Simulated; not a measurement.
## Band gap of AlGaAs2 (zincblende [001] superlattice) from density functionals to GW

Wanted: a ladder of band gaps for AlGaAs2 (zincblende [001] superlattice), from density functionals to G0W0.

Program: an electronic-structure code. Level of theory: density functionals, hybrids and G0W0, plane waves, PAW. Results are calculated unless marked as measured.

### Step 1. Set-up

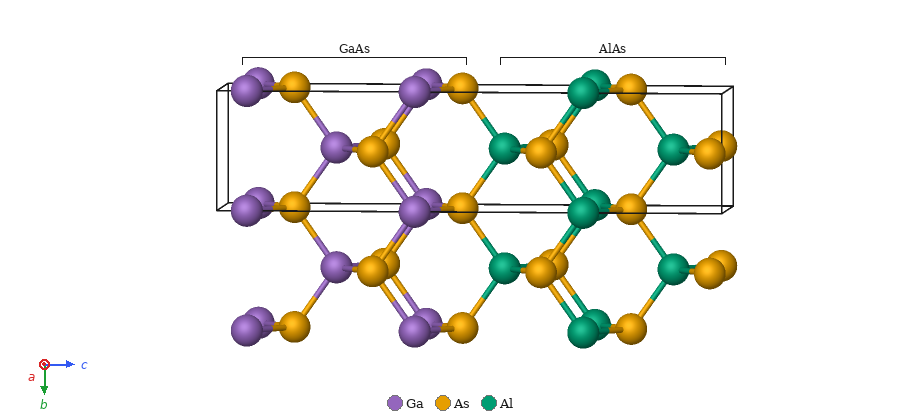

The cell as given, from the side, with the c axis across the page (gallium purple, arsenic orange, aluminium teal). 1×2×1 cells are drawn. Some periodic images of atoms are drawn too.

The cell holds 12 atoms: 3 Ga, 6 As and 3 Al. Its edges and angles: a = 4.012 Å, b = 4.012 Å, c = 16.964 Å, α = 90.0°, β = 90.0°, γ = 90.0°. It derives from GaAs. Regions: GaAs, 6 atoms (3 Ga and 3 As); AlAs, 6 atoms (3 Al and 3 As). The structure's axis is c.

The structure was relaxed with PBEsol. The runs that relaxed it are not among those shown. The default PAW set here is soft_2. Its files were made with PBE.

### Step 2. PBEsol on the 6×6×2 mesh

Levels along a band path and on the mesh show where this functional puts the band edges.

This step: DFT, PBEsol, plane waves, PAW.

input.yaml

```yaml
crystal:
  lattice:
    - [4.0118683384, 0.0, 0.0]
    - [0.0, 4.0119111164, 0.0]
    - [0.0, 0.0, 16.9637748046]
  atoms:
    - { symbol: Ga, position: [0.0, 0.0, 0.0419003233] }
    - { symbol: As, position: [0.5, 0.0, 0.1250116697] }
    - { symbol: Ga, position: [0.5, 0.5, 0.2080744508] }
    - { symbol: As, position: [0.0, 0.5, 0.2911371925] }
    - { symbol: Ga, position: [0.0, 0.0, 0.3742439539] }
    - { symbol: As, position: [0.5, 0.0, 0.4576296887] }
    - { symbol: Al, position: [0.5, 0.5, 0.5409360475] }
    - { symbol: As, position: [0.0, 0.5, 0.6244841779] }
    - { symbol: Al, position: [0.0, 0.0, 0.7080708943] }
    - { symbol: As, position: [0.5, 0.0, 0.7916585459] }
    - { symbol: Al, position: [0.5, 0.5, 0.8752045984] }
    - { symbol: As, position: [0.0, 0.5, 0.9585108917] }
kpoints:
  mp_grid: { grid: [6, 6, 2] }
  band_path:
    path:
      - [[0.0, 0.0, 0.0], [0.5, 0.0, 0.0], [0.5, 0.5, 0.0], [0.0, 0.5, 0.0], [0.0, 0.0, 0.0], [0.0, 0.0, 0.5], [0.5, 0.0, 0.5], [0.5, 0.5, 0.5], [0.0, 0.5, 0.5], [0.0, 0.0, 0.5]]
      - [[0.5, 0.0, 0.0], [0.5, 0.0, 0.5]]
      - [[0.0, 0.5, 0.0], [0.0, 0.5, 0.5]]
      - [[0.5, 0.5, 0.0], [0.5, 0.5, 0.5]]
    npoints: 10
hamiltonian:
  xc: pbesol
scf:
  occupations: { method: fermi_dirac, width: 0.02 }
  n_extra_bands: 8
output:
  eigenvalues: true
  forces: true
  stress: true
  write_density: true
  write_potential: true
  elf: true
  volumetric_format: npy
```

Run with:

```bash
$ dft run input.yaml --threads 3 --pin off --max-ram 92160MiB --backend cuda --events-out ev --progress --plain --runs-dir out --devices 1 --max-vram 13GiB  # rebuilt from the run's record
```

Numbers of over 12 decimals in the logs are rounded to 6 here.

What it wrote:

```text
Warning: 4 symmetry operations that the atoms keep within the bar at which the run's group was sought (crystal.symmetry.tolerance 1.0e-5, or twice it) were not taken beside the 4 unitary ones that the detection took (of a slab, those that keep its plane). If the more symmetric cell is meant, write the vectors of crystal.lattice to more decimals, or, with the positions in fractional coordinates, give it by lengths and [...]
scf.n_extra_bands = 8 over 69 filled bands (N_el = 138.0): the run solves 77 bands
GPUs: using 1 of 1 available (devices: 1).
Engine: dft, x86_64-unknown-linux-gnu
Pseudopotentials: kind: paw
Pseudopotential: Ga, paw, valence charge 13, recommended cutoff 420 eV (normal), Ga.paw
Pseudopotential: As, paw, valence charge 15, recommended cutoff 420 eV (normal), As.paw
Pseudopotential: Al, paw, valence charge 3, recommended cutoff 420 eV (normal), Al.paw
Functional definition: PBEsol
  exchange = pbesol_x
  correlation = pbesol_c
device memory: the entry about to start is reckoned to put 6.1 GiB on a device that reports 59.0 GiB free (of which the cap on the GPU budget leaves the run 13.0 GiB)
GPU FFT provider: cuFFT
GPU libraries: cuBLAS 13.8.2, cuFFT 12.4.0, cuSOLVER 12.3.4
Crystal: 12 atoms, lattice volume = 273.036 Å³
Basis set: ecut = 420 eV, 5297 PW (Γ), exchange–correlation on 54×54×240 points (8 copies of the dense FFT grid, shifted against one another)
Bands: 77, of which v1, the nominal top of the filled ones, is band 69 counted from 1 (68 counted from 0)
Symmetry: 4 space group operations
Space group: Pmm2 (ITA 25), of the structure as read, at distance tolerance 6.5e-5 Å
k-points: 32 of 72
Non-local potential: Ga, projectors of the file, l = 0: 2, l = 1: 2, l = 2: 3, l = 3: 1
Non-local potential: As, projectors of the file, l = 0: 2, l = 1: 2, l = 2: 3, l = 3: 1
Non-local potential: Al, projectors of the file, l = 0: 2, l = 1: 2, l = 2: 1
PAW form: soft (Blöchl's): semilocal exchange-correlation on the pseudo side does not see the compensation charge
PAW frozen core: Ga, regenerated for the run's functional, and the local potential with it (the file was generated under x = pbe(κ = 0.804, μ = 0.219515), c = pbe(β = 0.066725))
PAW frozen core: As, regenerated for the run's functional, and the local potential with it (the file was generated under x = pbe(κ = 0.804, μ = 0.219515), c = pbe(β = 0.066725))
PAW frozen core: Al, regenerated for the run's functional, and the local potential with it (the file was generated under x = pbe(κ = 0.804, μ = 0.219515), c = pbe(β = 0.066725))
PAW one-centre angular grid: Ga, 590 points (default); XC on 64 Gauss nodes
PAW one-centre angular grid: As, 590 points (default); XC on 64 Gauss nodes
PAW one-centre angular grid: Al, 110 points (default); XC on 64 Gauss nodes
Initial density: superposition of atomic densities (neutral atoms: chi_scale 0, normalization atom), corrected by the library's trained network
Initial wavefunctions: pseudopotential atomic-orbital guess
GPU buffer pool allocated for 87480 grid points (all kernels)
GPU transforms: local potential and band sums: pruned to the plane-wave sphere, on 27×27×120
Functional: x = pbesol(κ = 0.804, μ = 0.123457), c = pbesol(β = 0.046)
SCF iter   1: F=—  HF=-41685.868361 eV  |F-HF|=—  |Δ(HF+E_count)|=         —  Δρ=2.90e-3  dr2=3.95e-2  ethr=1.77e-3  ⟨swp⟩=6.4  Hψ=9303  notcnv=0
preconditioner: auto → Resta (q_TF=auto, 2.435 Å⁻¹)  ε∞=4.0  [insulator: Δε(μ)=1.053 eV  Ē_g=11.554 eV  σ=0.020 eV  W_gap=1.00  n_scr=76 (ndim 8)  ℏωp=19.8 eV  f_vac=0.038  D(μ)=0.00/eV (n_scr^D=0)  ε∞_Penn≈4.0]
SCF iter   2: F=—  HF=-41685.854040 eV  |F-HF|=—  |Δ(HF+E_count)|=   1.43e-2  Δρ=1.62e-3  dr2=1.16e-2  ethr=2.86e-5  ⟨swp⟩=2.9  Hψ=5160  notcnv=0  defer=85
SCF iter   3: F=—  HF=-41685.852796 eV  |F-HF|=—  |Δ(HF+E_count)|=   1.24e-3  Δρ=5.25e-4  dr2=1.26e-3  ethr=8.39e-6  ⟨swp⟩=2.0  Hψ=3426  notcnv=0  defer=85
SCF iter   4: F=—  HF=-41685.853064 eV  |F-HF|=—  |Δ(HF+E_count)|=   2.68e-4  Δρ=2.08e-4  dr2=1.76e-4  ethr=9.15e-7  ⟨swp⟩=2.0  Hψ=4587  notcnv=0  defer=85
SCF iter   5: F=—  HF=-41685.852567 eV  |F-HF|=—  |Δ(HF+E_count)|=   4.97e-4  Δρ=1.20e-4  dr2=3.33e-5  ethr=1.27e-7  ⟨swp⟩=2.0  Hψ=3627  notcnv=0  defer=85
SCF iter   6: F=—  HF=-41685.853219 eV  |F-HF|=—  |Δ(HF+E_count)|=   6.52e-4  Δρ=2.47e-5  dr2=3.47e-6  ethr=2.41e-8  ⟨swp⟩=2.0  Hψ=3627  notcnv=0  defer=85
SCF iter   7: F=—  HF=-41685.853221 eV  |F-HF|=—  |Δ(HF+E_count)|=   1.64e-6  Δρ=8.64e-6  dr2=6.68e-7  ethr=2.51e-9  ⟨swp⟩=2.0  Hψ=4587  notcnv=0  defer=85
SCF iter   8: F=-41685.853221 eV  HF=-41685.853221 eV  |F-HF|=1.16e-8  |Δ(HF+E_count)|=   2.14e-7  Δρ=2.97e-6  dr2=1.85e-8  ethr=7.25e-11  ⟨swp⟩=10.4  Hψ=17215  notcnv=0
SCF 1 converged in 8 iterations: F = -41685.853221 eV  dr2 = 1.85e-8
[...]
device memory: the entry about to start is reckoned to put 5.1 GiB on a device that reports 55.4 GiB free (of which the cap on the GPU budget leaves the run 13.0 GiB)
NSCF: frozen V_eff on 124 k-points
SCF converged after 8 iterations
Free energy (F): -41685.853221 eV
Harris-Foulkes:  -41685.853221 eV  (|F-HF|=1.16e-8)
Internal energy: -41685.853221 eV  (E = F + TS)
E sigma→0 (E₀):  -41685.853221 eV
Fermi energy:    7.660012 eV
--- Per-component energies (eV) ---
  E_band       = -1781.943731
  E_kinetic    = 1037.666652
  E_local      = -22206.823260  (includes V_loc(G=0)·N_el)
  E_nonlocal   = -2699.509811
  E_hartree    = 11343.087314
  E_xc         = -795.316019
  E_vxc        = -736.850762  (∫ρ·V_xc dr)
  E_paw        = -17973.391869  (= ΣΔE_a)
  E_vpaw       = 137.407189  (= ΣTr[D̂ρ^β])
  E_aug_tail   = -0.000376  (compensation charges beyond the density's cutoff)
  E_ewald      = -10400.010774
  E_core_change = 8.444923  (= ΣΔE_core)
  E_smearing   = -0.000000  (= −TS)
  E_closure    = -0.000000  (closes the sum)
  Σ components = -41685.853221   (vs F -41685.853221, Δ=0.00e0)
--- Forces (eV/Å), atoms counted from 1 ---
  atom   1  Ga     0.00000000     0.00000000     0.00032386
  atom   2  As     0.00000000    -0.00000000    -0.00028252
  atom   3  Ga     0.00000000    -0.00000000    -0.00014629
  atom   4  As     0.00000000    -0.00000000    -0.00003608
  atom   5  Ga     0.00000000    -0.00000000    -0.00040458
  atom   6  As     0.00000000    -0.00000000    -0.00101406
  atom   7  Al     0.00000000    -0.00000000    -0.00059645
  atom   8  As     0.00000000     0.00000000     0.00014287
  atom   9  Al     0.00000000    -0.00000000    -0.00002088
  atom  10  As     0.00000000    -0.00000000    -0.00025285
  atom  11  Al     0.00000000     0.00000000     0.00067116
  atom  12  As     0.00000000     0.00000000     0.00161562
  max |Σ_I F_I| component: 2.07e-7 eV/Å
--- Stress (GPa, compression-positive) ---
       -0.002700       0.000000      -0.000000
        0.000000      -0.004038      -0.000000
       -0.000000      -0.000000      -0.006312
  P = ⅓ Tr σ = -0.0043 GPa (-0.043 kbar)
--- Band table (eV; the first three rows and the last of 32) ---
  k-point 0: bands = [... 65 lower, 6.1983, 7.1068, 7.1174, 7.1175, 8.1832, 8.3773, 8.7490, 8.8414, ... 4 higher]
  k-point 1: bands = [... 65 lower, 6.6715, 6.6715, 6.9397, 6.9397, 8.3449, 8.6668, 8.9627, 9.0733, ... 4 higher]
  k-point 2: bands = [... 65 lower, 6.2934, 6.3705, 6.5684, 7.0279, 8.8039, 9.2037, 9.3077, 9.3469, ... 4 higher]
  k-point 31: bands = [... 65 lower, 4.4660, 4.4661, 4.4915, 4.4916, 8.8025, 8.8025, 9.1223, 9.1223, ... 4 higher]
```

Elapsed: 17 s, on 1 × NVIDIA H100 80GB HBM3 (shared by 6 runs) with 3 threads of AMD EPYC 7R13 (Zen 3), shared host; peak memory 1.2 GiB; 25 s of CPU time.

The column dr2 measures how far the density is from self-consistency, as an energy; F and HF (Harris–Foulkes) agree once it is small.

Numbers from this step:

- pressure: -0.004350 GPa
- filled bands: 69
- gap: 1.066 eV
- valence top at: Γ
- conduction bottom at: Γ
- least direct gap: 1.066 eV

Over mesh and path the gap is 1.066 eV, direct, at k = Γ. The program's warnings for this run: near symmetry operations not taken.

### Step 3. PBEsol+SOC on the 6×6×2 mesh

This run has two-component orbitals with spin-orbit coupling.

This step: DFT, PBEsol with spin-orbit coupling, plane waves, PAW.

input.yaml, the sections that differ from step 2:

```yaml
kpoints:
  mp_grid: { grid: [6, 6, 2] }
  band_path:
    path:
      - [0.0, 0.0, 0.0]
      - [0.5, 0.0, 0.0]
      - [0.5, 0.5, 0.0]
      - [0.0, 0.5, 0.0]
      - [0.0, 0.0, 0.5]
      - [0.5, 0.0, 0.5]
      - [0.5, 0.5, 0.5]
      - [0.0, 0.5, 0.5]
    npoints: 1
scf:
  occupations: { method: fermi_dirac, width: 0.02 }
  n_extra_bands: 16
magnetization:
  noncollinear: true
  spin_orbit: true
output:
  eigenvalues: true
  forces: true
  stress: true
# crystal, hamiltonian: as in step 2
```

What it wrote:

```text
[...]
GPUs: using 1 of 1 available (devices: 1).
[...]
non-collinear run that drives no moment, with spin-orbit: no starting moment large enough to seed its density (crystal.atoms[].spin), no starting occupations that ask for one, no magnetisation constraint and no magnetic field, so the semilocal B_xc is pinned to zero
[...]
GPU FFT provider: cuFFT
GPU libraries: cuBLAS 13.8.2, cuFFT 12.4.0, cuSOLVER 12.3.4
Crystal: 12 atoms, lattice volume = 273.036 Å³
Basis set: ecut = 420 eV, 5297 PW (Γ), exchange–correlation on 54×54×240 points (8 copies of the dense FFT grid, shifted against one another)
Bands: 154, of which v1, the nominal top of the filled ones, is band 138 counted from 1 (137 counted from 0)
Symmetry: 4 space group operations + 4 with time reversal
[...]
k-points: 32 of 72
[...]
atom   8  As     0.00000000     0.00000000     0.00010748
  atom   9  Al     0.00000000    -0.00000000    -0.00002020
  atom  10  As     0.00000000    -0.00000000    -0.00021820
  atom  11  Al     0.00000000     0.00000000     0.00069857
  atom  12  As     0.00000000     0.00000000     0.00207175
  max |Σ_I F_I| component: 2.05e-7 eV/Å
--- Stress (GPa, compression-positive) ---
       -0.008124       0.000000      -0.000000
        0.000000      -0.009460      -0.000000
       -0.000000      -0.000000      -0.010864
  P = ⅓ Tr σ = -0.0095 GPa (-0.095 kbar)
--- Band table (eV; the first three rows and the last of 32) ---
  k-point 0: bands = [... 134 lower, 7.2137, 7.2137, 7.2217, 7.2217, 8.1850, 8.1850, 8.3770, 8.3770, ... 12 higher]
  k-point 1: bands = [... 134 lower, 6.8631, 6.8631, 7.0352, 7.0352, 8.3447, 8.3447, 8.6669, 8.6669, ... 12 higher]
  k-point 2: bands = [... 134 lower, 6.5499, 6.5698, 7.0435, 7.0475, 8.7995, 8.8075, 9.1987, 9.2094, ... 12 higher]
  k-point 31: bands = [... 134 lower, 4.5146, 4.5146, 4.5335, 4.5335, 8.8004, 8.8004, 8.8022, 8.8022, ... 12 higher]
[key lines of the parts left out:]
SCF converged after 10 iterations
Magnetization: |M| = 0.0000 μB,  M = (+0.0000, +0.0000, +0.0000) μB
Free energy (F): -41686.812058 eV
Fermi energy:    7.708472 eV
```

Run time: 16 s. Hardware: 1 × NVIDIA H100 80GB HBM3 (shared by 6 runs) with 3 threads; peak memory 1.3 GiB; 32 s of CPU time.

This step gave:

```yaml
pressure: -0.009483 GPa
gap: 0.9633 eV
valence_top_at: Γ
conduction_bottom_at: Γ
least_direct_gap: 0.9633 eV
```

Over mesh and listed points the gap is 0.963 eV, direct, at k = Γ. PBEsol+SOC against PBEsol: 0.963 − 1.066 = −0.103 eV, with the same mesh, set of files (read in its fully relativistic form for the spin-orbit run) and cutoff, and both edges at the same k points. The spin-orbit run sees mesh and listed points alone, so its gap is an upper bound: the coupling can move an edge off these points, the more so as this crystal has no centre of inversion, and the change over the zone, its sign included where it is small, is not known. The program's warnings for this run: near symmetry operations not taken.

### Step 4. HSE06 on the 4×4×2 mesh

HSE06 mixes in a quarter of exact exchange at short range.

This step: DFT, HSE06, plane waves, PAW.

input.yaml: that of step 3 with these lines changed.

```diff
@@ -19,3 +19,3 @@
 kpoints:
-  mp_grid: { grid: [6, 6, 2] }
+  mp_grid: { grid: [4, 4, 2] }
   band_path:
@@ -32,12 +32,7 @@
 hamiltonian:
-  xc: pbesol
+  xc: hse06
 scf:
-  occupations: { method: fermi_dirac, width: 0.02 }
-  n_extra_bands: 16
-magnetization:
-  noncollinear: true
-  spin_orbit: true
+  occupations: { method: fixed }
+  n_extra_bands: 8
 output:
   eigenvalues: true
-  forces: true
-  stress: true
```

What it wrote:

```text
[...]
GPUs: using 1 of 1 available (devices: 1).
[...]
davidson cushion auto → on  (no smearing: the cushion is to keep the highest requested band from converging to the state above it; pin scf.eigensolver.cushion to override)
[...]
GPU FFT provider: cuFFT
GPU libraries: cuBLAS 13.8.2, cuFFT 12.4.0, cuSOLVER 12.3.4
Crystal: 12 atoms, lattice volume = 273.036 Å³
Basis set: ecut = 420 eV, 5297 PW (Γ)
[...]
E sigma→0 (E₀):  -42113.549903 eV
Fermi energy:    6.821660 eV
[...]
--- Band table (eV; the first three rows and the last of 18) ---
  k-point 0: bands = [... 65 lower, 5.8265, 6.8071, 6.8072, 6.8217, 8.8051, 8.8395, 9.2084, 9.2870, ... 4 higher]
  k-point 1: bands = [... 65 lower, 6.3311, 6.3312, 6.6258, 6.6259, 8.7806, 9.0977, 9.5146, 9.5568, ... 4 higher]
  k-point 2: bands = [... 65 lower, 5.9216, 6.0901, 6.1076, 6.5648, 9.5135, 9.5793, 9.6088, 10.0716, ... 4 higher]
  k-point 17: bands = [... 65 lower, 3.9683, 3.9684, 3.9801, 3.9802, 9.2348, 9.2348, 9.5592, 9.5592, ... 4 higher]
[key lines of the parts left out:]
Free energy (F): -42113.549903 eV
```

Wall time 80 s (1 × NVIDIA H100 80GB HBM3 (shared by 6 runs) with 3 threads); peak memory 1.8 GiB.

This step gave:

| Property | Result |
| --- | --- |
| gap | 1.959 eV |
| valence top at | Γ |
| conduction bottom at | Z |
| least direct gap | 1.983 eV |
| exact-exchange fraction | 0.25 |

Over mesh and listed points the gap is 1.959 eV, from k = Γ to k = (0.000, 0.000, 0.500). The least direct gap found is 1.983 eV, at k = Γ. HSE06 against PBEsol: 1.959 − 1.066 = +0.893 eV. The runs also differ in mesh (6×6×2 and 4×4×2), and the conduction bottom lies at another k point, so how much of this comes from the functional alone is not known. The program's warnings for this run: near symmetry operations not taken.

[end of part 1 of 2]

[Paths, hosts, dates, memory and timing lines, banners, echoed tables and standing remarks are left out of the program output.]

[Logs are printed without paths, hosts, clocks, repeated set-up lines and the standing remarks that a program may print on its own settings, such as how far it seeks lower states.]

[Runs of the session that timed out or met a known fault of the program may be left out.]

[Cells called generated may have been cut or substituted from an entry of the Crystallography Open Database or the Materials Project.]

[Hosts, paths, dates, database ids (printed as entryN), source tags and the programs' standing remarks are cut or masked in the printed files.]

[Where an RPA ε∞ is given, it is that of the G0W0 mesh and is not shown converged in it. Names of k-points follow the symmetry that the program found, which can be lower than the space group named. Band edges on a path are those of the sampled points; other points can move an edge, and change direct to indirect where valleys lie close.]

[Hybrid gaps are those of their k-mesh and are not shown converged in it.]
